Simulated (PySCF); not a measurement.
# C₃H₈BFO: electronic excitations at several levels of theory

Aim: compute the electronic excitations of C₃H₈BFO (`CCB(F)OC`) at several levels, and see how far they spread and what each costs.

The runs use PySCF 2.14.0, with density-fitted response routines of our own; the level of theory stands in each step. All values are computed, except where a source is named. Atoms are numbered from 0 throughout.

### Step 1. The starting structure

14 atoms, charge 0, multiplicity 1; geometry from: GFN2-xTB. The atoms were then displaced at random by about 0.01 Å, so the start is not that level's minimum.

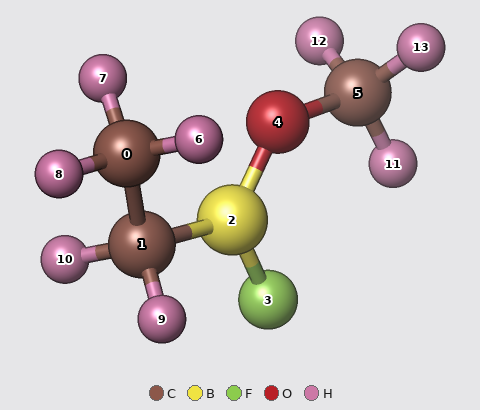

As it starts; carbon brown, boron yellow, fluorine green, oxygen red, hydrogen pink, atoms numbered.

### Step 2. Optimising the geometry at PBE0-D3(BJ)/def2-SVP

Job settings and geometry (Å):

```
{"job": {"xc": "PBE0", "basis": "def2-SVP", "d3": "d3bj", "grid": 1, "shake": 0.01, "kind": "geom"}, "charge": 0, "multiplicity": 1}
C     -1.937920    -0.187450     0.601450
C     -1.299420     0.120950    -0.751220
B      0.275120     0.083530    -0.733840
F      0.994840     0.124730    -1.902040
O      0.978880     0.018080     0.397030
C      2.387070     0.003630     0.502580
H     -1.686270    -1.160420     0.942390
H     -1.606450     0.557340     1.338920
H     -3.042920    -0.091740     0.533910
H     -1.663210    -0.587570    -1.483400
H     -1.622040     1.107270    -1.092210
H      2.862900    -0.171760    -0.460000
H      2.703350     0.965820     0.896400
H      2.648910    -0.797500     1.202280
```

Run with:

```sh
$ OMP_NUM_THREADS=1 python probes_run.py task.json out
```

The driver reads the jobs from task.json and runs them one after another.

The log of the run:

```text
step   0  E = -318.57682168  max force = 0.034183
step   1  E = -318.57970504  max force = 0.008181
step   2  E = -318.58035958  max force = 0.006041
step   3  E = -318.58059865  max force = 0.003851
step   4  E = -318.58065901  max force = 0.000799
step   5  E = -318.58067702  max force = 0.000385
step   6  E = -318.58069614  max force = 0.000580
step   7  E = -318.58071186  max force = 0.000866
step   8  E = -318.58074164  max force = 0.000908
step   9  E = -318.58076606  max force = 0.000478
step  10  E = -318.58078273  max force = 0.000338
step  11  E = -318.58079230  max force = 0.000521
step  12  E = -318.58080485  max force = 0.000727
step  13  E = -318.58082136  max force = 0.000621
step  14  E = -318.58083830  max force = 0.000342
step  15  E = -318.58084675  max force = 0.000162
optimisation converged
```

Run time: 2.2 min. Hardware: 1 thread of Arm Neoverse N1, shared host; peak memory 0.51 GiB.

Relaxation path:

```tsv
step	energy from step 0 (eV)	largest force component (eV/Å)
0	0.0000	1.7578
1	-0.0785	0.4207
2	-0.0963	0.3106
3	-0.1028	0.1980
4	-0.1044	0.0411
5	-0.1049	0.0198
6	-0.1054	0.0298
7	-0.1059	0.0445
8	-0.1067	0.0467
9	-0.1073	0.0246
10	-0.1078	0.0174
11	-0.1080	0.0268
12	-0.1084	0.0374
13	-0.1088	0.0319
14	-0.1093	0.0176
15	-0.1095	0.0083
```

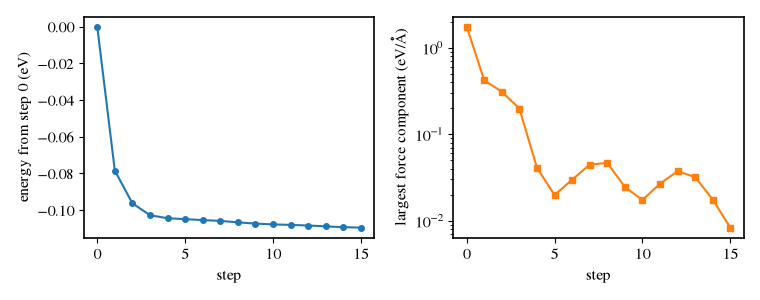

Energy and force, step by step.

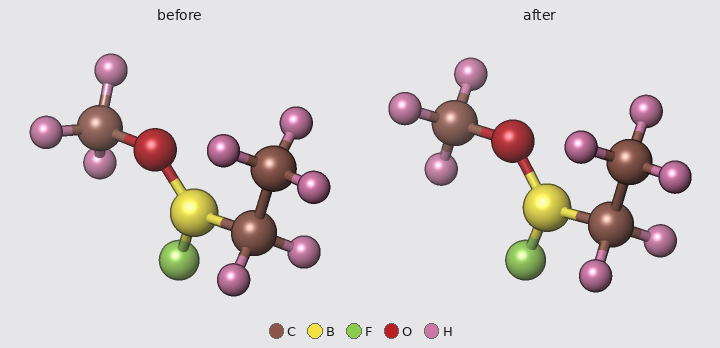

Before and after, at one scale.

Close pairs (by a distance rule), those that changed most:

```tsv
bond	before (Å)	after (Å)	change (Å)
C0–H6	1.061	1.101	+0.039
B2–F3	1.373	1.342	-0.031
C1–H9	1.082	1.106	+0.024
C5–H12	1.087	1.101	+0.014
C1–H10	1.092	1.106	+0.013
B2–O4	1.334	1.346	+0.012
C5–H11	1.088	1.100	+0.012
C0–H8	1.111	1.101	-0.010
```

The next job starts from the end point, and lists it.

```tsv
at the end point	value
rotational constants (GHz, main isotopes)	5.370, 2.430, 1.727
dipole moment (D)	0.98
```

### Step 3. Ultraviolet spectrum: HF/def2-SVPD

Job settings and geometry (Å):

```
{"job": {"kind": "uv", "xc": "HF", "basis": "def2-SVPD", "ip": true}, "charge": 0, "multiplicity": 1}
C     -1.950170    -0.198549     0.606104
C     -1.291325     0.061314    -0.741402
B      0.273699     0.140102    -0.724221
F      0.939363     0.397437    -1.860193
O      0.971000    -0.047322     0.411736
C      2.373901     0.022947     0.491242
H     -1.600468    -1.145474     1.044725
H     -1.704615     0.593838     1.329544
H     -3.046901    -0.250629     0.526956
H     -1.570791    -0.716370    -1.476487
H     -1.662504     1.000291    -1.192128
H      2.834069     0.230176    -0.486538
H      2.657525     0.818996     1.196701
H      2.763214    -0.932011     0.875823
```

Level: TDDFT HF/def2-SVPD, vertical, gas phase, core orbitals frozen in the response.

The log of the run:

```text
final grid: 110624 points
cycle   1  E = -317.0410287533  dE =  8.500e-01  |g| = 6.413e-01  |ddm| = 4.438e+00
cycle   2  E = -317.1233079415  dE = -8.228e-02  |g| = 3.219e-01  |ddm| = 1.037e+00
cycle   3  E = -317.1416371251  dE = -1.833e-02  |g| = 6.643e-02  |ddm| = 3.746e-01
cycle   4  E = -317.1429093663  dE = -1.272e-03  |g| = 1.259e-02  |ddm| = 1.172e-01
cycle   5  E = -317.1429598411  dE = -5.047e-05  |g| = 3.338e-03  |ddm| = 2.691e-02
cycle   6  E = -317.1429644680  dE = -4.627e-06  |g| = 1.348e-03  |ddm| = 8.236e-03
cycle   7  E = -317.1429650773  dE = -6.093e-07  |g| = 3.314e-04  |ddm| = 3.379e-03
cycle   8  E = -317.1429651293  dE = -5.194e-08  |g| = 9.808e-05  |ddm| = 8.825e-04
cycle   9  E = -317.1429651342  dE = -4.958e-09  |g| = 2.237e-05  |ddm| = 2.873e-04
cycle  10  E = -317.1429651345  dE = -2.902e-10  |g| = 6.937e-06  |ddm| = 5.732e-05
converged SCF energy = -317.1429651345

Static polarisability (au): isotropic 51.268, principal 44.594 50.813 58.398

Singlet excitations
state   eV       nm        f      main configurations
  1   9.8781    125.5   0.01068   H->L 0.52, H->L+1 0.14
  2   9.9262    124.9   0.02245   H->L+8 0.16, H->L+6 0.15, H->L+3 0.15
  3  10.0144    123.8   0.01017   H-1->L 0.48
  4  10.3595    119.7   0.00190   H-2->L 0.45, H-1->L+1 0.14, H-2->L+1 0.10
  5  10.6833    116.1   0.05795   H-3->L 0.57, H-3->L+1 0.08
  6  10.8714    114.0   0.01087   H->L+2 0.28, H-1->L+3 0.13
  7  10.8791    114.0   0.01876   H-1->L+1 0.32, H-2->L+1 0.12, H-1->L+4 0.10
  8  10.9602    113.1   0.37562   H-1->L+3 0.33, H->L+2 0.14, H-1->L+6 0.13
  9  11.0368    112.3   0.00477   H-3->L+3 0.36, H-3->L+6 0.16, H-3->L+8 0.14
 10  11.2971    109.7   0.24951   H-2->L+2 0.30, H-1->L+2 0.18, H-2->L+5 0.10

Triplet excitations (Tamm-Dancoff, eV): 8.7464 9.3412 9.4098 9.5148
Vertical ionisation energy (delta-SCF) = 10.6345 eV
```

Run time: 54 s. Hardware: 1 thread of Arm Neoverse N1, shared host; peak memory 0.76 GiB.

Frontier orbitals and where they lie:

```tsv
orbital	eV	atoms
HOMO−3	-13.66	O4 38 %, C5 23 %, H11 14 %
HOMO−2	-13.25	C0 23 %, C1 16 %, O4 11 %
HOMO−1	-12.91	O4 36 %, C5 16 %, C1 10 %
HOMO	-12.56	C1 31 %, C0 18 %, B2 16 %
LUMO	2.06	B2 61 %, C5 8 %, F3 6 %
LUMO+1	2.98	C5 29 %, H13 12 %, H12 12 %
LUMO+2	3.23	C0 22 %, O4 16 %, F3 11 %
```

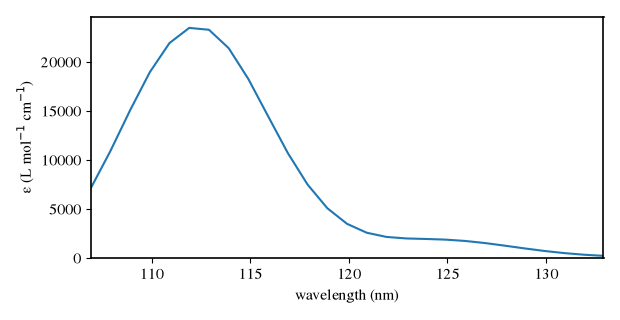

Absorption spectrum: each of the 10 states is a Gaussian band of 0.4 eV half-width at 1/e. Beyond the last state computed it falls off for lack of states.

Ground-state properties from the same run:

```tsv
property	computed
dipole moment (D)	0.87
polarisability (Å³)	7.60
HOMO–LUMO gap (eV)	14.63
−ε(HOMO) (eV)	12.56
```

### Step 4. Ultraviolet spectrum: LDA/def2-SVPD

The job, as its differences from that of step 3:

```diff
@@ -1,2 +1,2 @@
-{"job": {"kind": "uv", "xc": "HF", "basis": "def2-SVPD", "ip": true}, "charge": 0, "multiplicity": 1}
+{"job": {"kind": "uv", "xc": "LDA", "basis": "def2-SVPD", "ip": true}, "charge": 0, "multiplicity": 1}
 C     -1.950170    -0.198549     0.606104
```

With the program's defaults for keys left out, this is: TDDFT LDA/def2-SVPD, vertical, gas phase, core orbitals frozen in the response.

The log of the run:

```text
coarse grid: 11480 points
cycle   1  E = -316.1828776924  dE =  3.743e-01  |g| = 8.033e-01  |ddm| = 5.272e+00
cycle   2  E = -315.8083814984  dE =  3.745e-01  |g| = 1.571e+00  |ddm| = 2.383e+00
cycle   3  E = -316.3117190345  dE = -5.033e-01  |g| = 2.525e-01  |ddm| = 1.479e+00
cycle   4  E = -316.3239945769  dE = -1.228e-02  |g| = 6.715e-02  |ddm| = 2.740e-01
cycle   5  E = -316.3246864950  dE = -6.919e-04  |g| = 2.392e-02  |ddm| = 8.353e-02
cycle   6  E = -316.3247734352  dE = -8.694e-05  |g| = 9.806e-03  |ddm| = 2.925e-02
cycle   7  E = -316.3247939379  dE = -2.050e-05  |g| = 1.277e-03  |ddm| = 1.069e-02
cycle   8  E = -316.3247942961  dE = -3.582e-07  |g| = 4.367e-04  |ddm| = 1.816e-03
final grid: 110624 points
cycle   9  E = -316.3797001299  dE = -6.710e-05  |g| = 6.433e-03  |ddm| = 1.051e-01
cycle  10  E = -316.3796852545  dE =  1.488e-05  |g| = 1.118e-02  |ddm| = 1.582e-02
cycle  11  E = -316.3797081169  dE = -2.286e-05  |g| = 1.143e-03  |ddm| = 9.913e-03
cycle  12  E = -316.3797083261  dE = -2.093e-07  |g| = 4.541e-04  |ddm| = 1.431e-03
cycle  13  E = -316.3797083672  dE = -4.106e-08  |g| = 1.344e-04  |ddm| = 5.230e-04
cycle  14  E = -316.3797083704  dE = -3.152e-09  |g| = 3.829e-05  |ddm| = 1.371e-04
cycle  15  E = -316.3797083706  dE = -2.906e-10  |g| = 6.023e-06  |ddm| = 4.706e-05
converged SCF energy = -316.3797083706

Static polarisability (au): isotropic 59.311, principal 49.324 58.438 70.172

Singlet excitations
state   eV       nm        f      main configurations
  1   7.2808    170.3   0.00301   H->L+1 0.92
  2   7.3966    167.6   0.00448   H-1->L+1 0.90
  3   7.5052    165.2   0.00337   H->L 0.84
  4   7.6922    161.2   0.00019   H-2->L+1 0.75, H-2->L 0.24
  5   7.7374    160.2   0.00212   H-2->L 0.72, H-2->L+1 0.24
  6   7.8696    157.5   0.00444   H-3->L+1 0.84, H-3->L 0.14
  7   7.9129    156.7   0.12045   H-1->L 0.43, H-3->L 0.34, H-3->L+1 0.12
  8   7.9924    155.1   0.01708   H->L+2 0.94
  9   8.1353    152.4   0.01352   H-1->L+2 0.99
 10   8.1926    151.3   0.08847   H-3->L 0.46, H-1->L 0.41

Triplet excitations (Tamm-Dancoff, eV): 6.9560 7.0030 7.1987 7.3213
Vertical ionisation energy (delta-SCF) = 10.8508 eV
```

Wall time 2.1 min (1 thread of Arm Neoverse N1, shared host); peak memory 0.55 GiB.

In short: HOMO -7.53 eV, LUMO -0.34 eV; lowest singlet 7.28 eV.

### Step 5. TDDFT and polarisability: PBE/def2-SVPD

The job, as its differences from that of step 4:

```diff
@@ -1,2 +1,2 @@
-{"job": {"kind": "uv", "xc": "LDA", "basis": "def2-SVPD", "ip": true}, "charge": 0, "multiplicity": 1}
+{"job": {"kind": "uv", "xc": "PBE", "basis": "def2-SVPD", "ip": true}, "charge": 0, "multiplicity": 1}
 C     -1.950170    -0.198549     0.606104
```

Method: TDDFT PBE/def2-SVPD, vertical, gas phase, core orbitals frozen in the response.

The log of the run:

```text
coarse grid: 11480 points
cycle   1  E = -318.3593450102  dE =  3.810e-01  |g| = 8.015e-01  |ddm| = 5.259e+00
cycle   2  E = -318.0130752769  dE =  3.463e-01  |g| = 1.530e+00  |ddm| = 2.335e+00
cycle   3  E = -318.4860197053  dE = -4.729e-01  |g| = 2.313e-01  |ddm| = 1.455e+00
cycle   4  E = -318.4963898543  dE = -1.037e-02  |g| = 6.613e-02  |ddm| = 2.547e-01
cycle   5  E = -318.4970858255  dE = -6.960e-04  |g| = 2.273e-02  |ddm| = 7.628e-02
cycle   6  E = -318.4971655405  dE = -7.972e-05  |g| = 9.232e-03  |ddm| = 2.777e-02
cycle   7  E = -318.4971841626  dE = -1.862e-05  |g| = 1.049e-03  |ddm| = 9.995e-03
cycle   8  E = -318.4971843949  dE = -2.323e-07  |g| = 4.072e-04  |ddm| = 1.545e-03
final grid: 110624 points
cycle   9  E = -318.5616461511  dE = -4.298e-05  |g| = 1.597e-02  |ddm| = 1.185e-01
cycle  10  E = -318.5615147471  dE =  1.314e-04  |g| = 3.008e-02  |ddm| = 4.149e-02
cycle  11  E = -318.5616986449  dE = -1.839e-04  |g| = 4.139e-03  |ddm| = 2.667e-02
cycle  12  E = -318.5617023973  dE = -3.752e-06  |g| = 3.812e-04  |ddm| = 3.859e-03
cycle  13  E = -318.5617024264  dE = -2.905e-08  |g| = 1.706e-04  |ddm| = 6.545e-04
cycle  14  E = -318.5617024312  dE = -4.836e-09  |g| = 4.388e-05  |ddm| = 1.793e-04
cycle  15  E = -318.5617024316  dE = -3.354e-10  |g| = 1.185e-05  |ddm| = 5.827e-05
converged SCF energy = -318.5617024316

Static polarisability (au): isotropic 58.539, principal 48.705 57.712 69.200

Singlet excitations
state   eV       nm        f      main configurations
  1   7.2602    170.8   0.00286   H->L 0.99
  2   7.3238    169.3   0.00317   H-1->L 0.99
  3   7.6284    162.5   0.00009   H-2->L 0.99
  4   7.6612    161.8   0.00428   H->L+1 0.93
  5   7.8596    157.7   0.00227   H-2->L+1 0.96
  6   7.9106    156.7   0.00009   H-3->L 0.99
  7   7.9345    156.3   0.00185   H->L+2 0.98
  8   8.0270    154.5   0.01390   H-1->L+2 0.99
  9   8.1024    153.0   0.19129   H-1->L+1 0.67, H-3->L+1 0.24
 10   8.3278    148.9   0.02036   H-2->L+2 0.96

Triplet excitations (Tamm-Dancoff, eV): 6.9954 7.0070 7.1690 7.2262
Vertical ionisation energy (delta-SCF) = 10.7434 eV
```

Wall time 3.1 min (1 thread of Arm Neoverse N1, shared host); peak memory 0.66 GiB.

In short: HOMO -7.47 eV, LUMO -0.24 eV; lowest singlet 7.26 eV.

### Step 6. TDDFT and polarisability: B3LYP/def2-SVPD

The job, as its differences from that of step 5:

```diff
@@ -1,2 +1,2 @@
-{"job": {"kind": "uv", "xc": "PBE", "basis": "def2-SVPD", "ip": true}, "charge": 0, "multiplicity": 1}
+{"job": {"kind": "uv", "xc": "B3LYP", "basis": "def2-SVPD", "ip": true}, "charge": 0, "multiplicity": 1}
 C     -1.950170    -0.198549     0.606104
```

Level: TDDFT B3LYP/def2-SVPD, vertical, gas phase, core orbitals frozen in the response.

The log of the run:

```text
coarse grid: 11480 points
cycle   1  E = -318.7936634143  dE =  4.528e-01  |g| = 7.492e-01  |ddm| = 5.247e+00
cycle   2  E = -318.6540162392  dE =  1.396e-01  |g| = 1.152e+00  |ddm| = 1.920e+00
cycle   3  E = -318.9006154648  dE = -2.466e-01  |g| = 1.217e-01  |ddm| = 1.043e+00
cycle   4  E = -318.9032703094  dE = -2.655e-03  |g| = 4.560e-02  |ddm| = 1.497e-01
cycle   5  E = -318.9036320020  dE = -3.617e-04  |g| = 1.088e-02  |ddm| = 4.505e-02
cycle   6  E = -318.9036498426  dE = -1.784e-05  |g| = 4.340e-03  |ddm| = 1.373e-02
cycle   7  E = -318.9036539099  dE = -4.067e-06  |g| = 2.828e-04  |ddm| = 4.628e-03
final grid: 110624 points
cycle   8  E = -318.9586252124  dE = -5.246e-05  |g| = 5.558e-03  |ddm| = 8.945e-02
cycle   9  E = -318.9586209700  dE =  4.242e-06  |g| = 7.175e-03  |ddm| = 1.488e-02
cycle  10  E = -318.9586325894  dE = -1.162e-05  |g| = 7.741e-04  |ddm| = 7.435e-03
cycle  11  E = -318.9586326904  dE = -1.010e-07  |g| = 2.693e-04  |ddm| = 8.777e-04
cycle  12  E = -318.9586327042  dE = -1.372e-08  |g| = 4.193e-05  |ddm| = 2.989e-04
cycle  13  E = -318.9586327045  dE = -3.679e-10  |g| = 1.543e-05  |ddm| = 7.621e-05
converged SCF energy = -318.9586327045

Static polarisability (au): isotropic 56.415, principal 47.582 55.726 65.938

Singlet excitations
state   eV       nm        f      main configurations
  1   7.9500    156.0   0.00436   H->L 0.95
  2   7.9959    155.1   0.00640   H-1->L 0.95
  3   8.2530    150.2   0.00533   H->L+1 0.95
  4   8.4226    147.2   0.00015   H-2->L 0.95
  5   8.5598    144.8   0.00170   H-2->L+1 0.96
  6   8.6082    144.0   0.00129   H-3->L 0.86, H-1->L+2 0.08
  7   8.7439    141.8   0.00439   H->L+2 0.88
  8   8.7789    141.2   0.19918   H-1->L+1 0.77, H-1->L+2 0.14
  9   8.7877    141.1   0.06024   H-1->L+2 0.73, H-1->L+1 0.15
 10   9.0878    136.4   0.05146   H->L+3 0.91

Triplet excitations (Tamm-Dancoff, eV): 7.5400 7.5694 7.8251 7.8731
Vertical ionisation energy (delta-SCF) = 11.0792 eV
```

It took 4.2 min on 1 thread of Arm Neoverse N1, shared host; peak memory 0.85 GiB.

In short: HOMO -8.73 eV, LUMO 0.12 eV; lowest singlet 7.95 eV.

### Step 7. Ultraviolet spectrum: PBE0/def2-SVPD

The job, as its differences from that of step 6:

```diff
@@ -1,2 +1,2 @@
-{"job": {"kind": "uv", "xc": "B3LYP", "basis": "def2-SVPD", "ip": true}, "charge": 0, "multiplicity": 1}
+{"job": {"kind": "uv", "xc": "PBE0", "basis": "def2-SVPD", "ip": true}, "charge": 0, "multiplicity": 1}
 C     -1.950170    -0.198549     0.606104
```

Level: TDDFT PBE0/def2-SVPD, vertical, gas phase, core orbitals frozen in the response.

The log of the run:

```text
coarse grid: 11480 points
cycle   1  E = -318.4568370477  dE =  4.637e-01  |g| = 6.667e-01  |ddm| = 4.873e+00
cycle   2  E = -318.3811129588  dE =  7.572e-02  |g| = 9.365e-01  |ddm| = 1.642e+00
cycle   3  E = -318.5422356886  dE = -1.611e-01  |g| = 9.203e-02  |ddm| = 8.704e-01
cycle   4  E = -318.5436919298  dE = -1.456e-03  |g| = 3.778e-02  |ddm| = 1.130e-01
cycle   5  E = -318.5439490942  dE = -2.572e-04  |g| = 8.052e-03  |ddm| = 3.723e-02
cycle   6  E = -318.5439589758  dE = -9.882e-06  |g| = 3.215e-03  |ddm| = 1.030e-02
cycle   7  E = -318.5439611923  dE = -2.217e-06  |g| = 2.226e-04  |ddm| = 3.275e-03
final grid: 110624 points
cycle   8  E = -318.5916708143  dE = -3.698e-05  |g| = 9.409e-03  |ddm| = 8.106e-02
cycle   9  E = -318.5916554240  dE =  1.539e-05  |g| = 1.313e-02  |ddm| = 2.159e-02
cycle  10  E = -318.5916896890  dE = -3.427e-05  |g| = 1.430e-03  |ddm| = 1.198e-02
cycle  11  E = -318.5916901361  dE = -4.471e-07  |g| = 1.685e-04  |ddm| = 1.463e-03
cycle  12  E = -318.5916901411  dE = -4.994e-09  |g| = 7.369e-05  |ddm| = 2.841e-04
cycle  13  E = -318.5916901421  dE = -1.001e-09  |g| = 2.292e-05  |ddm| = 8.658e-05
cycle  14  E = -318.5916901422  dE = -8.720e-11  |g| = 4.305e-06  |ddm| = 2.702e-05
converged SCF energy = -318.5916901422

Static polarisability (au): isotropic 55.824, principal 47.047 55.155 65.269

Singlet excitations
state   eV       nm        f      main configurations
  1   8.2021    151.2   0.00473   H->L 0.93
  2   8.2491    150.3   0.00771   H-1->L 0.91
  3   8.3921    147.7   0.00494   H->L+1 0.93
  4   8.6962    142.6   0.00063   H-2->L 0.80, H-2->L+1 0.15
  5   8.7253    142.1   0.00135   H-2->L+1 0.81, H-2->L 0.15
  6   8.8497    140.1   0.00179   H-3->L 0.85
  7   8.9367    138.7   0.25438   H-1->L+1 0.94
  8   9.0598    136.9   0.00720   H->L+2 0.82
  9   9.0897    136.4   0.01870   H-1->L+2 0.83
 10   9.3644    132.4   0.00402   H-3->L+1 0.95

Triplet excitations (Tamm-Dancoff, eV): 7.5686 7.6350 8.0481 8.0958
Vertical ionisation energy (delta-SCF) = 11.1657 eV
```

Wall time 4.6 min (1 thread of Arm Neoverse N1, shared host); peak memory 0.84 GiB.

This run: HOMO -8.95 eV, LUMO 0.40 eV; lowest singlet 8.20 eV.

### Step 8. Excited states and response: BHandHLYP/def2-SVPD

The job, as its differences from that of step 7:

```diff
@@ -1,2 +1,2 @@
-{"job": {"kind": "uv", "xc": "PBE0", "basis": "def2-SVPD", "ip": true}, "charge": 0, "multiplicity": 1}
+{"job": {"kind": "uv", "xc": "BHandHLYP", "basis": "def2-SVPD", "ip": true}, "charge": 0, "multiplicity": 1}
 C     -1.950170    -0.198549     0.606104
```

Method: TDDFT BHandHLYP/def2-SVPD, vertical, gas phase, core orbitals frozen in the response.

The log of the run:

```text
coarse grid: 11480 points
cycle   1  E = -318.6674885658  dE =  5.816e-01  |g| = 6.468e-01  |ddm| = 4.829e+00
cycle   2  E = -318.6687137296  dE = -1.225e-03  |g| = 6.815e-01  |ddm| = 1.407e+00
cycle   3  E = -318.7483093644  dE = -7.960e-02  |g| = 5.464e-02  |ddm| = 6.388e-01
cycle   4  E = -318.7487532830  dE = -4.439e-04  |g| = 3.251e-02  |ddm| = 8.248e-02
cycle   5  E = -318.7489579071  dE = -2.046e-04  |g| = 5.408e-03  |ddm| = 3.342e-02
cycle   6  E = -318.7489625958  dE = -4.689e-06  |g| = 1.784e-03  |ddm| = 6.263e-03
final grid: 110624 points
cycle   7  E = -318.7853871564  dE = -2.369e-05  |g| = 3.066e-03  |ddm| = 5.439e-02
cycle   8  E = -318.7853874428  dE = -2.864e-07  |g| = 3.053e-03  |ddm| = 7.771e-03
cycle   9  E = -318.7853890181  dE = -1.575e-06  |g| = 2.983e-04  |ddm| = 2.695e-03
cycle  10  E = -318.7853890317  dE = -1.363e-08  |g| = 1.741e-04  |ddm| = 4.387e-04
cycle  11  E = -318.7853890382  dE = -6.490e-09  |g| = 2.344e-05  |ddm| = 2.158e-04
cycle  12  E = -318.7853890383  dE = -1.091e-10  |g| = 1.097e-05  |ddm| = 3.473e-05
converged SCF energy = -318.7853890383

Static polarisability (au): isotropic 53.888, principal 46.021 53.330 62.312

Singlet excitations
state   eV       nm        f      main configurations
  1   8.8114    140.7   0.00662   H->L 0.82, H->L+1 0.11
  2   8.8679    139.8   0.01483   H-1->L 0.78
  3   8.9753    138.1   0.00293   H->L+3 0.72, H-1->L 0.08
  4   9.4175    131.7   0.00180   H-2->L 0.69, H-2->L+1 0.11, H-1->L+1 0.11
  5   9.4298    131.5   0.00357   H-3->L 0.82
  6   9.5245    130.2   0.00199   H-3->L+3 0.81
  7   9.6501    128.5   0.25467   H-1->L+3 0.88
  8   9.7645    127.0   0.02200   H-1->L+1 0.64, H-1->L+4 0.12
  9   9.7903    126.6   0.05427   H->L+1 0.40, H->L+2 0.35
 10  10.1053    122.7   0.04587   H->L+2 0.43, H->L+1 0.22, H->L+4 0.12

Triplet excitations (Tamm-Dancoff, eV): 8.1191 8.2967 8.6117 8.6720
Vertical ionisation energy (delta-SCF) = 11.4701 eV
```

Run time: 3.9 min. Hardware: 1 thread of Arm Neoverse N1, shared host; peak memory 0.84 GiB.

This run: HOMO -10.37 eV, LUMO 0.80 eV; lowest singlet 8.81 eV.

[end of part 1 of 2]
